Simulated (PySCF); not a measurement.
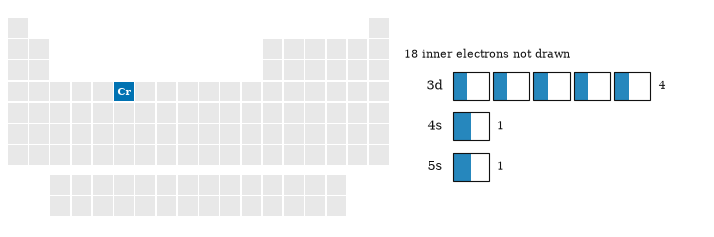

Figure 1. Left, the place of chromium in the periodic table; right, the outer shells of the nominal configuration: a box for each of the 2l + 1 orbitals, shaded by the share of the shell that is filled, with the electron count at the right.

**Cr: atomic calculation**

Cr, configuration 1s2 2s2 2p6 3s2 3p6 3d4 4s1 5s1, multiplicity 7. Computed at this level: unrestricted TPSS, def2-TZVPPD, non-relativistic, point nucleus (PySCF).

## The input
```python
from pyscf import gto, scf, dft, mp, cc
import basis_set_exchange as bse
mol = gto.M(atom="Cr 0 0 0", charge=0, spin=6, symmetry="D2h",
            basis=gto.basis.parse(bse.get_basis("def2-TZVPPD", elements=["Cr"], fmt="nwchem")))
mf = dft.UKS(mol, xc="TPSS")
mf.irrep_nelec = {'Ag': (6, 3), 'B1g': (1, 0), 'B2g': (1, 0), 'B3g': (1, 0), 'B1u': (2, 2), 'B2u': (2, 2), 'B3u': (2, 2)}
mf.kernel()
```

The script is an equivalent of what the driver set up; the driver started from orbitals of its own, so the log can be shorter than this script's would be, and it computed the properties (radii, ⟨L²⟩, response) afterwards. It held the occupations shell by shell, which the script's counts by irreducible representation don't always enforce.

Hardware: 1 CPU thread, shared host.

## The program's output (extracts)
```
damping factor = 0
level_shift factor = 0
DIIS = <class 'pyscf.scf.diis.CDIIS'>
diis_start_cycle = 1
diis_space = 10
diis_damp = 0
SCF conv_tol = 1e-09
SCF conv_tol_grad = None
number electrons alpha = 15  beta = 9
XC functionals = TPSS
    J. Tao, J. P. Perdew, V. N. Staroverov, and G. E. Scuseria.,  Phys. Rev. Lett. 91, 146401 (2003)
    J. P. Perdew, J. Tao, V. N. Staroverov, and G. E. Scuseria.,  J. Chem. Phys. 120, 6898 (2004)
    J. Tao, J. P. Perdew, V. N. Staroverov, and G. E. Scuseria.,  Phys. Rev. Lett. 91, 146401 (2003)
    J. P. Perdew, J. Tao, V. N. Staroverov, and G. E. Scuseria.,  J. Chem. Phys. 120, 6898 (2004)
cycle= 1 E= -1044.19778036222  delta_E= -0.00886  |g|= 0.0696  |ddm|= 0.322
cycle= 2 E= -1044.19707403535  delta_E= 0.000706  |g|= 0.0889  |ddm|= 0.141
cycle= 3 E= -1044.19908979141  delta_E= -0.00202  |g|= 0.00172  |ddm|= 0.0671
cycle= 4 E= -1044.19910384771  delta_E= -1.41e-05  |g|= 0.00072  |ddm|= 0.0493
cycle= 5 E= -1044.19911985539  delta_E= -1.6e-05  |g|= 0.00063  |ddm|= 0.0652
cycle= 6 E= -1044.19917834549  delta_E= -5.85e-05  |g|= 0.000656  |ddm|= 0.293
cycle= 7 E= -1044.19917194292  delta_E= 6.4e-06  |g|= 0.000726  |ddm|= 0.0327
cycle= 8 E= -1044.19924222612  delta_E= -7.03e-05  |g|= 0.00116  |ddm|= 0.375
cycle= 9 E= -1044.19919246143  delta_E= 4.98e-05  |g|= 0.000662  |ddm|= 0.27
cycle= 10 E= -1044.19925650138  delta_E= -6.4e-05  |g|= 0.000367  |ddm|= 0.373
cycle= 11 E= -1044.19925580627  delta_E= 6.95e-07  |g|= 0.000494  |ddm|= 0.184
cycle= 12 E= -1044.19925378653  delta_E= 2.02e-06  |g|= 0.000365  |ddm|= 0.211
cycle= 13 E= -1044.19926092789  delta_E= -7.14e-06  |g|= 7.19e-05  |ddm|= 0.134
cycle= 14 E= -1044.19926101325  delta_E= -8.54e-08  |g|= 2.32e-05  |ddm|= 0.00729
cycle= 15 E= -1044.19926103306  delta_E= -1.98e-08  |g|= 3.67e-07  |ddm|= 0.00595
cycle= 16 E= -1044.19926103306  delta_E= -9.09e-13  |g|= 1.71e-07  |ddm|= 3.24e-05
converged SCF energy = -1044.19926103306  <S^2> = 12.000294  2S+1 = 7.0000839
```

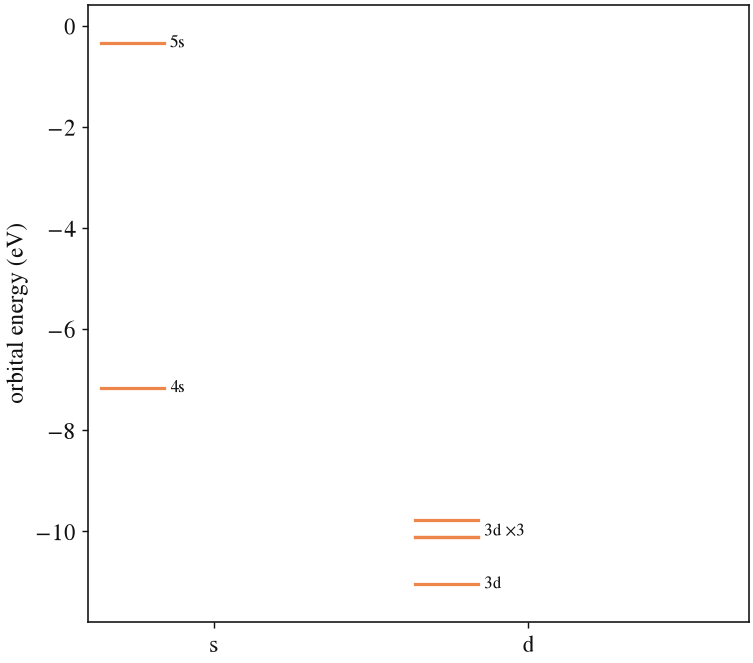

Figure 2. Orbital energies of the mean field, from the top down to −11.0 eV, by angular momentum, α spin at the left of each column and β at the right; ×n counts the orbitals under one label. Empty levels that the record names by l alone aren't drawn. The highest filled orbital is 5s α at −0.341 eV, the lowest empty one d α at −9.64 eV.

## Key numbers

| quantity | value |
| --- | --- |
| outcome | converged |
| total energy | −1044.1993 hartree |
| kinetic energy | 1042.7875 hartree |
| ⟨S²⟩ | 12.000 |
| ⟨L²⟩ | 6.39 |
| SCF iterations | 16 |
| CPU time | 5.1 s (integrals apart) |

## Remarks

The driver held the occupations shell by shell, and empty d and p levels lie below the filled 5s. The script shown fixes the counts by irreducible representation only, so by itself it can fall to another configuration. This is not the ground configuration of the species.
